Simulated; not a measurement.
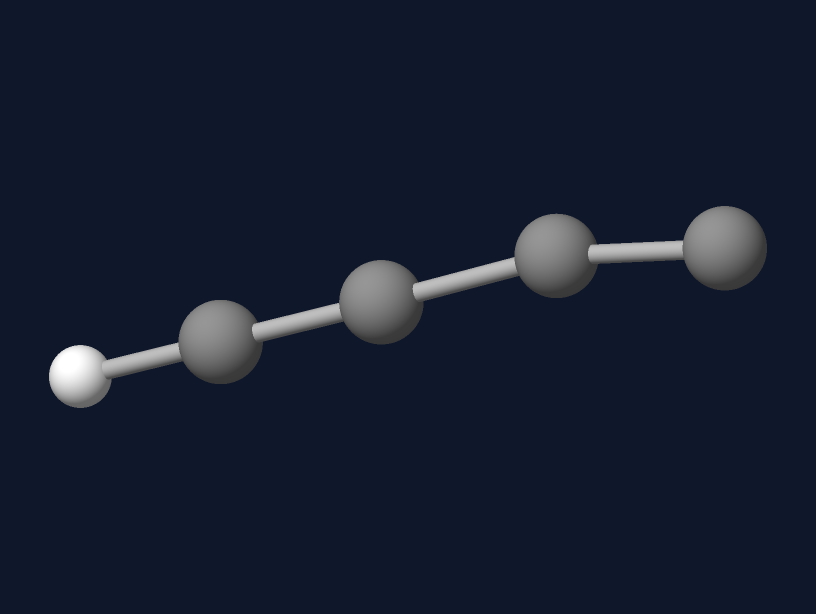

A ball-and-stick model of a molecule. Colours: carbon grey, hydrogen white.

Charge 0, doublet. The computed structure is the end point of a PBE0-D4/def2-TZVP optimisation. No frequency run is at hand to confirm it as a minimum.

Identify the structure.

It has 5 atoms: 4 carbon and 1 hydrogen (C4H). It is an open-shell species. All atoms lie on one plane. Coordination, clear cases only: 2 C linear.

The parts below concern this one geometry. Atoms keep their numbers from picture to picture.

**Geometry**

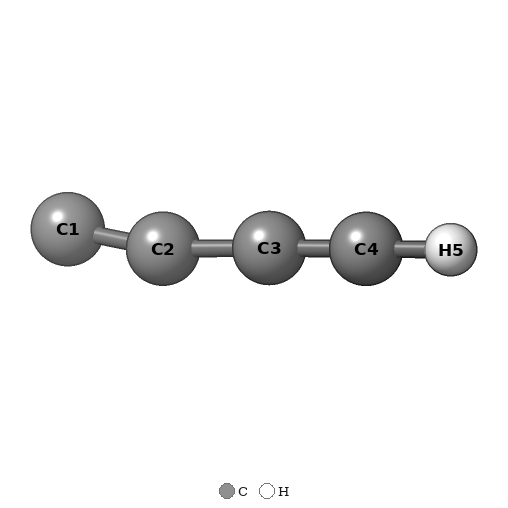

Atoms carry their numbers in the input. No frequency run is at hand to confirm it as a minimum.

Give the bond lengths.

```json
{"bond": "C1–C2", "length (Å)": "1.277"}
{"bond": "C2–C3", "length (Å)": "1.333"}
{"bond": "C3–C4", "length (Å)": "1.221"}
{"bond": "C4–H5", "length (Å)": "1.066"}
```

**Charges**

The questions are on Mulliken charges. No frequency run is at hand to confirm it as a minimum. Level of theory: UKS PBE0-D4/def2-TZVP.

Give the Mulliken charges atom by atom.

```
atom  value (e)
  C1      −0.24
  C2       0.11
  C3       0.03
  C4      −0.11
  H5       0.21
```

**Dipole moment**

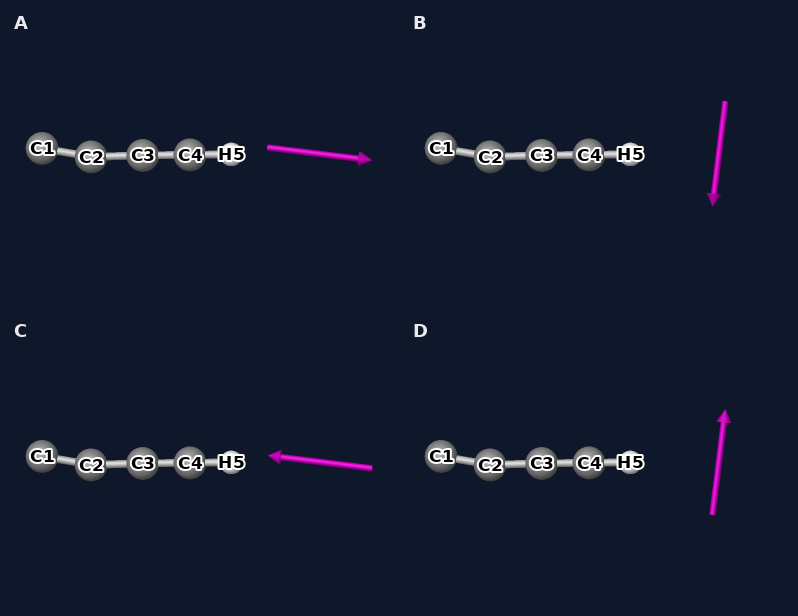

The same molecule four times, each with an arrow. No frequency run is at hand to confirm it as a minimum. Method: UKS PBE0-D4/def2-TZVP.

Which arrow points along the dipole moment, from the negative to the positive end?

A. The dipole moment is 4.24 D; it points from the side of C1 to the side of H5 (the outermost atoms at the two ends).

**Electronic properties**

No frequency run is at hand to confirm it as a minimum. Level of theory: UKS PBE0-D4/def2-TZVPP.

Estimate the ⟨S²⟩ of the determinant.

0.790.

What is the HOMO energy (Kohn–Sham orbital)?

−7.83 eV.

Mulliken values depend strongly on the basis set and can even reverse the polarity of a bond.

Wall times with 5 atoms in the input: PBE0-D4/def2-TZVPP, 7 s; PBE0-D4/def2-TZVP relaxation, 64 s. They ran on 2 threads of Arm Neoverse V2. Launch command: `dft run in.yaml --threads 2 --pin off --events-out ev --progress --plain --max-ram 4352MiB`. This isn't a like-for-like benchmark. The hosts were shared with other jobs. The program was a development build.
